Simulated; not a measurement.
**Frequency calculation, with input and output: MgO**

The run: frequency calculation of MgO (magnesium oxide), SMILES [O]=[Mg]. Method and program: SVWN5/def2-TZVP, RKS.

The geometry was optimised with SVWN5/def2-TZVP.

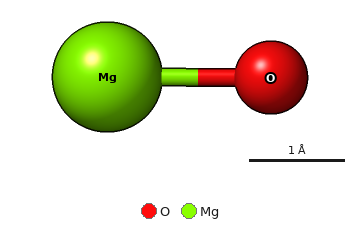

*The input geometry (ball-and-stick view, seen on its broad side). Sticks mark near contacts.*

Bond lengths as drawn: Mg–O 1.73 Å.

## The input
```yaml
crystal:
  periodic: [false, false, false]
  atoms:
    - {symbol: O, position_ang: [0.000000, -0.000000, -0.042426]}
    - {symbol: Mg, position_ang: [-0.000000, 0.000000, 1.684396]}
basis:
  gaussian:
    orbitals: def2-TZVP
hamiltonian:
  xc: {name: SVWN5}
phonons:
  temperatures: {t_min: 298.15, t_max: 298.15, t_step: 1}
```

Machine: 1 thread of Arm Neoverse V2, 24 GiB of memory available, shared host.

Command:
```bash
dft run in.yaml --threads 1 --pin off --max-ram 3480MiB --events-out events.jsonl --progress --plain --runs-dir runs
```

## Log
```
Functional definition: SVWN5
  name "SVWN5"
  exchange = slater_x
  correlation = vwn5_c
439 factors; their error is unknown
mean field evaluation 1: about -7432.3025 eV, gradient 9.1e1 eV
mean field evaluation 2: about -7192.6274 eV, gradient 2.0e2 eV
mean field evaluation 4: about -7423.9980 eV, gradient 9.9e1 eV
mean field evaluation 8: about -7450.0042 eV, gradient 3.4e0 eV
mean field evaluation 16: about -7450.0234 eV, gradient 8.9e-4 eV
mean field evaluation 32: about -7449.0825 eV, gradient 1.6e1 eV
mean field -7450.02340425 eV, -273.7833102991 hartree, gradient 7.2e-5 eV, S^2 0.000000; 3 other end points of the search recorded, 0 dependent functions left out
the calculation of the forces begins
reference -7450.02343288 eV, -273.7833113510 hartree; 10, 10 occupied and 53, 53 virtual orbitals, 439 factors
these checks for a lower state are left out or cut short: stability, starts, cluster_reference, orbital_swaps, neighbouring_geometries, increment
439 factors; their error is unknown
mean field -7450.02340426 eV, -273.7833102992 hartree, gradient 3.2e-7 eV, S^2 0.000000; 0 other end points of the search recorded, 0 dependent functions left out
the calculation of the forces begins
reference -7450.02343288 eV, -273.7833113511 hartree; 10, 10 occupied and 53, 53 virtual orbitals, 439 factors
these checks for a lower state are left out or cut short: stability, starts, cluster_reference, orbital_swaps, neighbouring_geometries, increment
439 factors; their error is unknown
mean field -7450.02340426 eV, -273.7833102992 hartree, gradient 3.2e-7 eV, S^2 0.000000; 0 other end points of the search recorded, 0 dependent functions left out
the calculation of the forces begins
reference -7450.02343288 eV, -273.7833113511 hartree; 10, 10 occupied and 53, 53 virtual orbitals, 439 factors
these checks for a lower state are left out or cut short: stability, starts, cluster_reference, orbital_swaps, neighbouring_geometries, increment
439 factors; their error is unknown
mean field -7450.02340426 eV, -273.7833102992 hartree, gradient 3.2e-7 eV, S^2 0.000000; 0 other end points of the search recorded, 0 dependent functions left out
the calculation of the forces begins
reference -7450.02343288 eV, -273.7833113511 hartree; 10, 10 occupied and 53, 53 virtual orbitals, 439 factors
these checks for a lower state are left out or cut short: stability, starts, cluster_reference, orbital_swaps, neighbouring_geometries, increment
439 factors; their error is unknown
mean field evaluation 64: about -7450.0234 eV, gradient 8.1e-7 eV
mean field -7450.02340426 eV, -273.7833102992 hartree, gradient 3.2e-7 eV, S^2 0.000000; 0 other end points of the search recorded, 0 dependent functions left out
the calculation of the forces begins
reference -7450.02343288 eV, -273.7833113511 hartree; 10, 10 occupied and 53, 53 virtual orbitals, 439 factors
these checks for a lower state are left out or cut short: stability, starts, cluster_reference, orbital_swaps, neighbouring_geometries, increment
439 factors; their error is unknown
mean field -7450.02332426 eV, -273.7833073592 hartree, gradient 1.3e-6 eV, S^2 0.000000; 0 other end points of the search recorded, 0 dependent functions left out
the calculation of the forces begins
reference -7450.02335288 eV, -273.7833084112 hartree; 10, 10 occupied and 53, 53 virtual orbitals, 439 factors
these checks for a lower state are left out or cut short: stability, starts, cluster_reference, orbital_swaps, neighbouring_geometries, increment
439 factors; their error is unknown
mean field -7450.02332888 eV, -273.7833075292 hartree, gradient 1.6e-6 eV, S^2 0.000000; 0 other end points of the search recorded, 0 dependent functions left out
the calculation of the forces begins
reference -7450.02335750 eV, -273.7833085810 hartree; 10, 10 occupied and 53, 53 virtual orbitals, 439 factors
these checks for a lower state are left out or cut short: stability, starts, cluster_reference, orbital_swaps, neighbouring_geometries, increment
439 factors; their error is unknown
mean field -7450.02340426 eV, -273.7833102992 hartree, gradient 3.2e-7 eV, S^2 0.000000; 0 other end points of the search recorded, 0 dependent functions left out
the calculation of the forces begins
reference -7450.02343288 eV, -273.7833113511 hartree; 10, 10 occupied and 53, 53 virtual orbitals, 439 factors
these checks for a lower state are left out or cut short: stability, starts, cluster_reference, orbital_swaps, neighbouring_geometries, increment
439 factors; their error is unknown
mean field -7450.02340426 eV, -273.7833102992 hartree, gradient 3.2e-7 eV, S^2 0.000000; 0 other end points of the search recorded, 0 dependent functions left out
the calculation of the forces begins
reference -7450.02343288 eV, -273.7833113511 hartree; 10, 10 occupied and 53, 53 virtual orbitals, 439 factors
these checks for a lower state are left out or cut short: stability, starts, cluster_reference, orbital_swaps, neighbouring_geometries, increment
439 factors; their error is unknown
mean field evaluation 96: about -7450.0234 eV, gradient 1.6e-5 eV
mean field -7450.02340426 eV, -273.7833102992 hartree, gradient 3.2e-7 eV, S^2 0.000000; 0 other end points of the search recorded, 0 dependent functions left out
the calculation of the forces begins
reference -7450.02343288 eV, -273.7833113511 hartree; 10, 10 occupied and 53, 53 virtual orbitals, 439 factors
these checks for a lower state are left out or cut short: stability, starts, cluster_reference, orbital_swaps, neighbouring_geometries, increment
439 factors; their error is unknown
mean field -7450.02340426 eV, -273.7833102992 hartree, gradient 3.2e-7 eV, S^2 0.000000; 0 other end points of the search recorded, 0 dependent functions left out
the calculation of the forces begins
reference -7450.02343288 eV, -273.7833113511 hartree; 10, 10 occupied and 53, 53 virtual orbitals, 439 factors
these checks for a lower state are left out or cut short: stability, starts, cluster_reference, orbital_swaps, neighbouring_geometries, increment
439 factors; their error is unknown
mean field -7450.02332888 eV, -273.7833075292 hartree, gradient 1.6e-6 eV, S^2 0.000000; 0 other end points of the search recorded, 0 dependent functions left out
the calculation of the forces begins
reference -7450.02335750 eV, -273.7833085810 hartree; 10, 10 occupied and 53, 53 virtual orbitals, 439 factors
these checks for a lower state are left out or cut short: stability, starts, cluster_reference, orbital_swaps, neighbouring_geometries, increment
439 factors; their error is unknown
mean field -7450.02332426 eV, -273.7833073592 hartree, gradient 1.3e-6 eV, S^2 0.000000; 0 other end points of the search recorded, 0 dependent functions left out
the calculation of the forces begins
reference -7450.02335288 eV, -273.7833084112 hartree; 10, 10 occupied and 53, 53 virtual orbitals, 439 factors
Total energy: -7450.02343288 eV, -273.7833113510 hartree
Atom 0 at     0.000000     0.000000    -0.042426 Å, force    -0.000000     0.000000    -0.000783 eV/Å
Atom 1 at     0.000000     0.000000     1.684396 Å, force     0.000000    -0.000000     0.000783 eV/Å
Dipole moment:    -0.000000    -0.000000     1.468301 e Å
Vibrations: 837.07 cm⁻¹, zero-point energy 0.051892 eV
```

## Summary

```csv
quantity,value
outcome,converged
total energy,−273.783311 hartree
basis functions,63
largest force,0.001 eV/Å
zero-point energy,0.001907 hartree
dipole moment,7.05 D
"wavenumbers, lowest and highest",837 cm⁻¹
wall time,4.2 s
peak memory,0.09 GiB
```
